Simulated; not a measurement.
## Single-point calculation, with input and output: Cs

- system: Cs (Pm-3m, 1 atom in the cell)
- method: DFT, LDA, plane waves, PAW, no spin polarisation

Some settings of this run were made unusual or wrong on purpose.

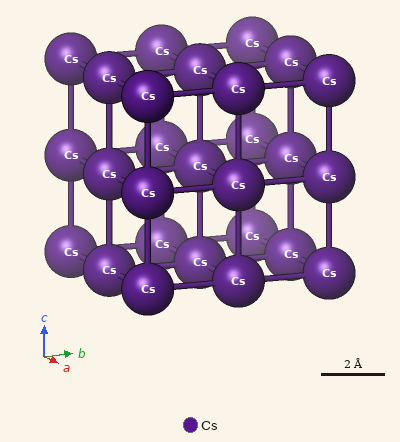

**Figure 1.** The structure (ball-and-stick view of the cell of the calculation, repeated 2 × 2 × 2, seen slightly off an axis). An atom can appear more than once, as a periodic image. Near neighbours in the periodic cell (some may lie outside the picture): Cs has 6 Cs at 3.17 Å.

**Input file**
```yaml
crystal:
  lattice:
    - [3.16938782, 0.0, 0.0]
    - [0.0, 3.16938782, 0.0]
    - [0.0, 0.0, 3.16938782]
  atoms:
    - { symbol: Cs, position: [0.0, 0.0, 0.0] }
kpoints:
  mp_grid: { grid: [8, 8, 8] }
  band_path:
    path:
      - [0.0, 0.0, 0.0]
      - [0.0, 0.5, 0.0]
      - [0.5, 0.5, 0.0]
      - [0.0, 0.0, 0.0]
      - [0.5, 0.5, 0.5]
      - [0.0, 0.5, 0.0]
      - [0.5, 0.5, 0.5]
      - [0.5, 0.5, 0.0]
    npoints: 8
scf:
  occupations: { method: fermi_dirac, width: 0.1 }
  max_iter: 100
hamiltonian:
  xc: lda
  pseudopotentials: { kind: paw }
output:
  forces: true
  stress: true
  eigenvalues: true
  populations: true
```

Machine: 1 thread of Intel Xeon (Granite Rapids), 32 GiB of memory available, shared host.

Command:
```bash
dft run input.yaml --threads 1 --pin off --max-ram 2048MiB --backend cpu --events-out ev --progress --plain --runs-dir out
```

**Output**
```
Engine: dft, x86_64-unknown-linux-gnu
Pseudopotentials: kind: paw
Pseudopotential: Cs, paw, valence charge 9, recommended cutoff 420 eV (normal), Cs.paw
Functional definition: SPW92
  exchange = slater_x
  correlation = pw_c
Crystal: 1 atoms, lattice volume = 31.837 Å³
Basis set: ecut = 420 eV, 619 PW (Γ)
Bands: 9, of which v1, the nominal top of the filled ones, is band 5 counted from 1 (4 counted from 0)
Symmetry: 48 space group operations
Space group: Pm-3m (ITA 221), of the structure as read, at distance tolerance 3.2e-5 Å
k-points: 35 of 512
Non-local potential: Cs, projectors of the file, l = 0: 3, l = 1: 2, l = 2: 2, l = 3: 2
PAW form: soft (Blöchl's): semilocal exchange-correlation on the pseudo side does not see the compensation charge
PAW frozen core: Cs, regenerated for the run's functional, and the local potential with it (the file was generated under x = pbe(κ = 0.804, μ = 0.2195149727645171), c = pbe(β = 0.06672455060314922))
PAW one-centre angular grid: Cs, 194 points (default); XC on 64 Gauss nodes
Initial density: superposition of atomic densities (neutral atoms: chi_scale 0, normalization atom), corrected by the library's trained network
Initial wavefunctions: pseudopotential atomic-orbital guess
Functional: x = slater, c = lda
SCF iter   1: F=—  HF=-5504.055052 eV  |F-HF|=—  |Δ(HF+E_count)|=         —  Δρ=1.58e-2  dr2=1.72e-1  ethr=1.77e-3  ⟨swp⟩=6.5  Hψ=2602  notcnv=0
preconditioner: auto → none  [metal: Δε(μ)=0.037 eV  Ē_g=13.823 eV  σ=0.100 eV  W_gap=0.09  n_scr=6 (ndim 8)  ℏωp=17.4 eV  f_vac=0.000  D(μ)=1.01/eV (n_scr^D=6)  sad-step TF]
SCF iter   2: F=—  HF=-5504.013098 eV  |F-HF|=—  |Δ(HF+E_count)|=   4.20e-2  Δρ=1.04e-2  dr2=7.58e-2  ethr=1.77e-3  ⟨swp⟩=2.0  Hψ=695  notcnv=0
SCF iter   3: F=—  HF=-5503.984132 eV  |F-HF|=—  |Δ(HF+E_count)|=   2.90e-2  Δρ=1.16e-3  dr2=6.35e-4  ethr=8.43e-4  ⟨swp⟩=2.9  Hψ=602  notcnv=0
SCF iter   4: F=—  HF=-5503.983874 eV  |F-HF|=—  |Δ(HF+E_count)|=   2.58e-4  Δρ=1.52e-4  dr2=2.59e-6  ethr=7.05e-6  ⟨swp⟩=2.3  Hψ=520  notcnv=0
SCF iter   5: F=—  HF=-5503.983873 eV  |F-HF|=—  |Δ(HF+E_count)|=   1.06e-6  Δρ=6.13e-6  dr2=1.12e-8  ethr=2.87e-8  ⟨swp⟩=2.5  Hψ=461  notcnv=0
SCF iter   6: F=-5503.983873 eV  HF=-5503.983873 eV  |F-HF|=2.73e-12  |Δ(HF+E_count)|=   4.23e-9  Δρ=3.18e-7  dr2=1.47e-11  ethr=1.25e-10  ⟨swp⟩=2.7  Hψ=1400  notcnv=0
SCF 1 converged in 6 iterations: F = -5503.983873 eV  dr2 = 1.47e-11
  greatest PAW one-centre occupation: 0.926 electrons in one spin orbital (limit 2), on the Cs atom at site 0 (counted from 0), in its partial waves of l = 0
```

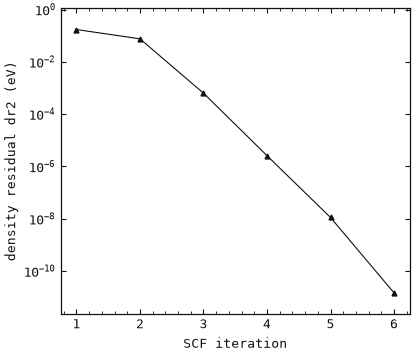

**Figure 2.** Convergence of the self-consistent field: density residual dr2 against the SCF iteration. The residual falls at every step.

```
NSCF: frozen V_eff on 57 k-points
SCF converged after 6 iterations
Free energy (F): -5503.983873 eV
Harris-Foulkes:  -5503.983873 eV  (|F-HF|=2.73e-12)
Internal energy: -5503.951335 eV  (E = F + TS)
E sigma→0 (E₀):  -5503.967604 eV
Entropy (-TS):   -0.032539 eV (-32.539 meV/atom)
Fermi energy:    12.130319 eV
--- Per-component energies (eV) ---
  E_band       = -4.222268
  E_kinetic    = 149.498696
  E_local      = -138.343280  (includes V_loc(G=0)·N_el)
  E_nonlocal   = 32.992175
  E_hartree    = 52.907055
  E_xc         = -176.178610
  E_vxc        = -131.094105  (∫ρ·V_xc dr)
  E_paw        = -4903.018821  (= ΣΔE_a)
  E_vpaw       = -23.089890  (= ΣTr[D̂ρ^β])
  E_aug_tail   = -0.000001  (compensation charges beyond the density's cutoff)
  E_ewald      = -522.079104
  E_core_change = 0.270556  (= ΣΔE_core)
  E_smearing   = -0.032539  (= −TS)
  E_closure    = -0.000000  (closes the sum)
  Σ components = -5503.983873   (vs F -5503.983873, Δ=0.00e0)
--- Forces (eV/Å), atoms counted from 1 ---
  atom   1  Cs    -0.00000000    -0.00000000     0.00000000
  max |Σ_I F_I| component: 1.31e-31 eV/Å
--- Stress (GPa, compression-positive) ---
       12.121241       0.000000       0.000000
        0.000000      12.121241       0.000000
        0.000000       0.000000      12.121241
  P = ⅓ Tr σ = 12.1212 GPa (121.212 kbar)
--- Band table (eV; the first three rows and the last of 35) ---
  k-point 0: bands = ["-12.9645", "3.1078", "3.1078", "3.1078", "11.2294", "12.4214", "12.4214", "22.5431", "22.5431"]
  k-point 1: bands = ["-12.8601", "2.1635", "3.1913", "3.1913", "11.6647", "12.5694", "13.5502", "20.8726", "20.8726"]
  k-point 2: bands = ["-12.5897", "0.4297", "3.4023", "3.4023", "12.3484", "12.9787", "16.1288", "19.0046", "19.0046"]
  k-point 34: bands = ["-10.5818", "0.2012", "0.2012", "0.2012", "11.6073", "11.6073", "11.6073", "15.3391", "23.8185"]
--- Löwdin populations: 1 site ---
  site symbol       q [e]
     0     Cs      8.1085
  spilling = 0.099055 (of n_electrons = 9.000000)
```

**File populations.tsv**
```
# site	symbol	l	j	q
# orbitals = lowdin
# n_electrons = 9.000000
# spilling = 0.099055
0	Cs	0_5S	-	1.812413
0	Cs	0_6S	-	0.424631
0	Cs	1_5P	-	5.871465
```

**What the run reported**

- outcome: converged
- space group (tolerance 0.01 Å): Pm-3m (221)
- electrons treated: 9
- free energy: −5503.9839 eV
- Fermi energy: 12.130 eV
- pressure: 12.12 GPa
- largest force (length of the vector): under 0.001 eV/Å
- wall time: 0.77 s
- peak memory: 0.3 GiB

**What went wrong**

This input holds a deliberate fault: a lattice far too small (`crystal.lattice`). The atoms are squeezed together and the pressure is enormous. The program still converged, but the numbers can't be taken as results for the intended system.
